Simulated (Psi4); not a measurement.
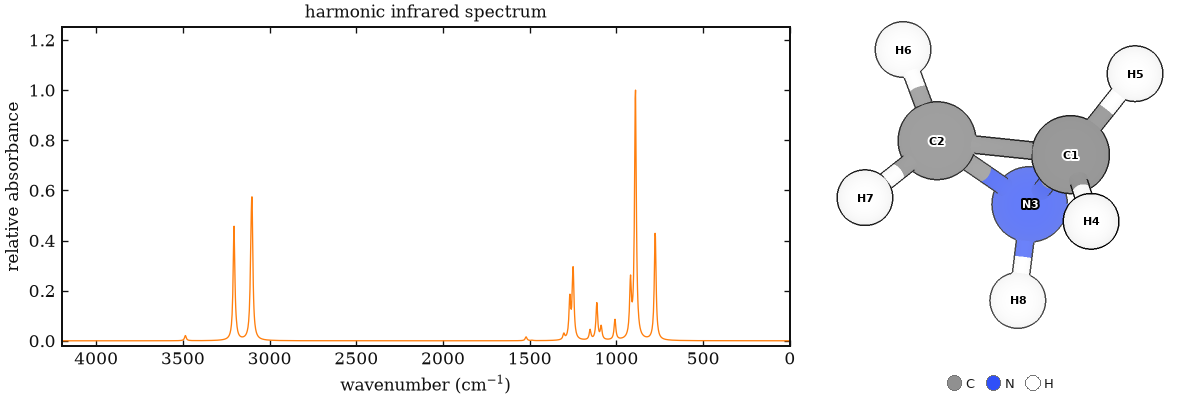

Infrared spectrum of C₂H₅N (aziridine), SMILES C1CN1. Unscaled harmonic wavenumbers and double-harmonic intensities, r2SCAN/pcseg-1 (dispersion D4), Psi4, at a geometry relaxed at this level, isolated molecule. Lorentzian lines of 12 cm⁻¹ full width. Close modes add up in the curve.

### Which lines are the most intense?

890.7 cm⁻¹ (64.3 km/mol), 3205.2 cm⁻¹ (29.2 km/mol) and 3101.3 cm⁻¹ (28.8 km/mol).

### List the modes.

| cm⁻¹ | km/mol |
| --- | --- |
| 776.7 | 27.7 |
| 878.0 | 0.0 |
| 890.7 | 64.3 |
| 919.1 | 14.1 |
| 1008.6 | 5.2 |
| 1088.2 | 3.3 |
| 1113.2 | 9.5 |
| 1152.0 | 2.6 |
| 1250.0 | 18.4 |
| 1268.8 | 10.2 |
| 1303.6 | 1.5 |
| 1485.5 | 0.1 |
| 1521.0 | 1.0 |
| 3101.3 | 28.8 |
| 3107.1 | 14.9 |
| 3192.3 | 0.6 |
| 3205.2 | 29.2 |
| 3485.6 | 1.3 |

Note: double-zeta basis.

Cost: the Psi4 run behind this (8 atoms in its input) took 13 min of wall time on one thread of Intel Xeon Platinum 8259CL (Skylake/Cascade Lake). The host was shared, so the time is rough.
